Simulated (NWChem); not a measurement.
## Run report: N₂H₄, energy and gradient calculation

- system: N₂H₄
- method: HF/3-21G, RHF (NWChem 7.3.0)

The geometry comes from this level: PBE0-D4/def2-TZVP.

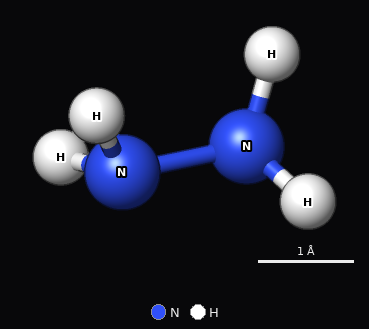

*The structure (ball-and-stick view, seen at a tilt).*

Bond lengths as drawn: H–N 1.01 Å and N–N 1.42 Å.

Input
```
start test
title "H4N2 hf"
memory total 2200 mb

geometry units bohr noautosym nocenter noautoz
   N     -0.25530200    -1.32602082     0.37019735
   N      0.84527450     1.10322211     0.16988638
   H     -2.03372326    -1.39386199    -0.34109557
   H      0.82902285    -2.55528767    -0.60981462
   H      0.19634254     2.08758045    -1.34113863
   H      0.41857434     2.08417894     1.75196509
end

basis spherical bse
   N library 3-21G
   H library 3-21G
end

scf
   thresh 1e-08
   maxiter 80
   noprint "final vectors analysis"
end

task scf gradient
```

Launch command:
```bash
nwchem test.nw > test.out
```

Output
```
Northwest Computational Chemistry Package (NWChem) 7.3.0
             --------------------------------------------------------

           Job information
           ---------------

    nwchem branch   = 7.3.0
    use scalapack   = T
    input           = test.nw
    prefix          = test.
    data base       = ./test.db
    status          = startup
    nproc           =        1

           Memory information
           ------------------

    heap     =     72089598 doubles =      550.0 Mbytes
    stack    =     72089595 doubles =      550.0 Mbytes
    global   =    144179200 doubles =     1100.0 Mbytes (distinct from heap & stack)
    total    =    288358393 doubles =     2200.0 Mbytes
    verify   = yes
    hardfail = no

           Directory information
           ---------------------

  0 permanent = .
  0 scratch   = .

                                NWChem Input Module
                                -------------------

                                      H4N2 hf
                                      -------

                             Geometry "geometry" -> ""
                             -------------------------

 Output coordinates in a.u. (scale by  1.000000000 to convert to a.u.)

  No.       Tag          Charge          X              Y              Z
 ---- ---------------- ---------- -------------- -------------- --------------
    1 N                    7.0000    -0.25530200    -1.32602082     0.37019735
    2 N                    7.0000     0.84527450     1.10322211     0.16988638
    3 H                    1.0000    -2.03372326    -1.39386199    -0.34109557
    4 H                    1.0000     0.82902285    -2.55528767    -0.60981462
    5 H                    1.0000     0.19634254     2.08758045    -1.34113863
    6 H                    1.0000     0.41857434     2.08417894     1.75196509

      Atomic Mass
      -----------

      N                 14.003070
      H                  1.007825

 Effective nuclear repulsion energy (a.u.)      41.8337110111

            Nuclear Dipole moment (a.u.)
            ----------------------------
        X                 Y               Z
 ---------------- ---------------- ----------------
     3.5400239700    -1.3369812400     3.2405023800

            XYZ format geometry
            -------------------
     6
 geometry
 N                    -0.13510001    -0.70170005     0.19590002
 N                     0.44730003     0.58380004     0.08990001
 H                    -1.07620008    -0.73760005    -0.18050002
 H                     0.43870003    -1.35220010    -0.32270002
 H                     0.10390001     1.10470008    -0.70970005
 H                     0.22150002     1.10290008     0.92710007

 ==============================================================================
                                internuclear distances
 ------------------------------------------------------------------------------
       center one      |      center two      | atomic units |       a.u.
 ------------------------------------------------------------------------------
    2 N                |   1 N                |     2.67444  |     2.67444
    3 H                |   1 N                |     1.91659  |     1.91659
    4 H                |   1 N                |     1.90979  |     1.90979
    5 H                |   2 N                |     1.91658  |     1.91658
    6 H                |   2 N                |     1.90980  |     1.90980
 ------------------------------------------------------------------------------
                         number of included internuclear distances:          5
 ==============================================================================

 ==============================================================================
                                 internuclear angles
 ------------------------------------------------------------------------------
        center 1       |       center 2       |       center 3       |  degrees
 ------------------------------------------------------------------------------
    2 N                |   1 N                |   3 H                |   112.72
    2 N                |   1 N                |   4 H                |   108.21
    3 H                |   1 N                |   4 H                |   108.28
    1 N                |   2 N                |   5 H                |   112.72
    1 N                |   2 N                |   6 H                |   108.21
    5 H                |   2 N                |   6 H                |   108.28
 ------------------------------------------------------------------------------
                            number of included internuclear angles:          6
 ==============================================================================

                      Basis "ao basis" -> "" (spherical)
                      -----
  [basis functions not shown]

 Summary of "ao basis" -> "" (spherical)
 ------------------------------------------------------------------------------
       Tag                 Description            Shells   Functions and Types
 ---------------- ------------------------------  ------  ---------------------
 N                           3-21G                   5        9   3s2p
 H                           3-21G                   2        2   2s

                                 NWChem SCF Module
                                 -----------------

                                      H4N2 hf

  ao basis        = "ao basis"
  functions       =    26
  atoms           =     6
  closed shells   =     9
  open shells     =     0
  charge          =   0.00
  wavefunction    = RHF
  input vectors   = atomic
  output vectors  = ./test.movecs
  use symmetry    = F
  symmetry adapt  = F

 Summary of "ao basis" -> "ao basis" (spherical)
 ------------------------------------------------------------------------------
       Tag                 Description            Shells   Functions and Types
 ---------------- ------------------------------  ------  ---------------------
 N                           3-21G                   5        9   3s2p
 H                           3-21G                   2        2   2s

 Forming initial guess at       0.0s

      Superposition of Atomic Density Guess
      -------------------------------------

 Sum of atomic energies:        -110.01151549

      Non-variational initial energy
      ------------------------------

 Total energy =    -110.971350
 1-e energy   =    -231.432860
 2-e energy   =      78.627799
 HOMO         =      -0.280931
 LUMO         =       0.174196

 Starting SCF solution at       0.0s

 ----------------------------------------------
         Quadratically convergent ROHF

 Convergence threshold     :          1.000E-08
 Maximum no. of iterations :           80
 Final Fock-matrix accuracy:          1.000E-10
 ----------------------------------------------

              iter       energy          gnorm     gmax       time
             ----- ------------------- --------- --------- --------
                 1     -110.5273456175  5.37D-01  2.05D-01      0.0
                 2     -110.5462826251  1.40D-01  4.97D-02      0.1
                 3     -110.5478749786  9.59D-03  4.39D-03      0.1
                 4     -110.5478936123  8.94D-05  2.93D-05      0.1
                 5     -110.5478936130  4.71D-09  2.71D-09      0.2

       Final RHF  results
       ------------------

         Total SCF energy =   -110.547893612956
      One-electron energy =   -232.936318320886
      Two-electron energy =     80.554713696822
 Nuclear repulsion energy =     41.833711011109

        Time for solution =      0.2s

             Final eigenvalues
             -----------------

              1
    1  -15.4774
    2  -15.4774
    3   -1.2549
    4   -1.0003
    5   -0.6653
    6   -0.6577
    7   -0.5958
    8   -0.3941
    9   -0.3905
   10    0.2673
   11    0.2959
   12    0.3561
   13    0.3764
   14    0.4970
   15    1.1516
   16    1.1654
   17    1.2687
   18    1.2974
   19    1.4890

 center of mass
 --------------
 x =   0.23931462 y =  -0.09037908 z =   0.21907245

 moments of inertia (a.u.)
 ------------------
          64.895808556925         -20.505940450963           0.328945970235
         -20.505940450963          20.343210765219           0.707198128472
           0.328945970235           0.707198128472          72.871386144598

  Mulliken analysis of the total density
  --------------------------------------

    Atom       Charge   Shell Charges
 -----------   ------   -------------------------------------------------------
    1 N    7     7.60   1.99  0.37  1.80  1.31  2.13
    2 N    7     7.60   1.99  0.37  1.80  1.31  2.13
    3 H    1     0.72   0.47  0.25
    4 H    1     0.69   0.46  0.23
    5 H    1     0.72   0.47  0.25
    6 H    1     0.69   0.46  0.23

       Multipole analysis of the density wrt the origin
       ------------------------------------------------

     L   x y z        total         open         nuclear
     -   - - -        -----         ----         -------
     0   0 0 0     -0.000000      0.000000     18.000000

     1   1 0 0     -0.688716      0.000000      3.540024
     1   0 1 0      0.260049      0.000000     -1.336981
     1   0 0 1     -0.630549      0.000000      3.240502

     2   2 0 0    -10.487517      0.000000     10.494741
     2   1 1 0     -0.781789      0.000000     10.896031
     2   1 0 1      0.268007      0.000000      1.001768
     2   0 2 0     -7.974558      0.000000     38.002152
     2   0 1 1      1.667464      0.000000      0.761097
     2   0 0 2     -9.551906      0.000000      6.517607

                              NWChem Gradients Module
                              -----------------------

                                      H4N2 hf

  wavefunction    =   RHF

                         RHF ENERGY GRADIENTS

    atom               coordinates                        gradient
                 x          y          z           x          y          z
   1 N      -0.255302  -1.326021   0.370197    0.012050   0.032552   0.013203
   2 N       0.845275   1.103222   0.169886   -0.000095  -0.037065  -0.002264
   3 H      -2.033723  -1.393862  -0.341096   -0.001884  -0.000254  -0.005248
   4 H       0.829023  -2.555288  -0.609815    0.000806  -0.001116  -0.007076
   5 H       0.196343   2.087580  -1.341139   -0.004768   0.002766  -0.000845
   6 H       0.418574   2.084179   1.751965   -0.006108   0.003118   0.002230

                 ----------------------------------------
                 |  Time  |  1-e(secs)   |  2-e(secs)   |
                 ----------------------------------------
                 |  CPU   |       0.00   |       0.02   |
                 ----------------------------------------
                 |  WALL  |       0.00   |       0.02   |
                 ----------------------------------------

 Task  times  cpu:        0.2s     wall:        0.2s
 Total times  cpu:        0.2s     wall:        0.2s
```

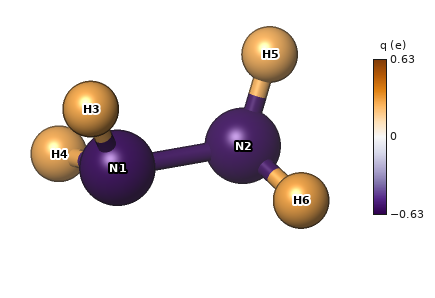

*Mulliken charges, as the colour of each atom (ball-and-stick view, seen at a tilt; atoms are numbered from 1 in the order of the input).*

By element: N −0.60 and H +0.28 to +0.31 e.

Summary

```json
{"quantity": "outcome", "value": "converged"}
{"quantity": "total energy", "value": "−110.547894 hartree"}
{"quantity": "basis functions", "value": "26"}
{"quantity": "largest force", "value": "1.910 eV/Å"}
{"quantity": "dipole moment", "value": "2.46 D"}
{"quantity": "hardware", "value": "1 thread of Intel Xeon (Sapphire Rapids), 16 GiB of memory available, shared host"}
{"quantity": "wall time", "value": "0.72 s"}
{"quantity": "peak memory", "value": "0.099 GiB"}
```
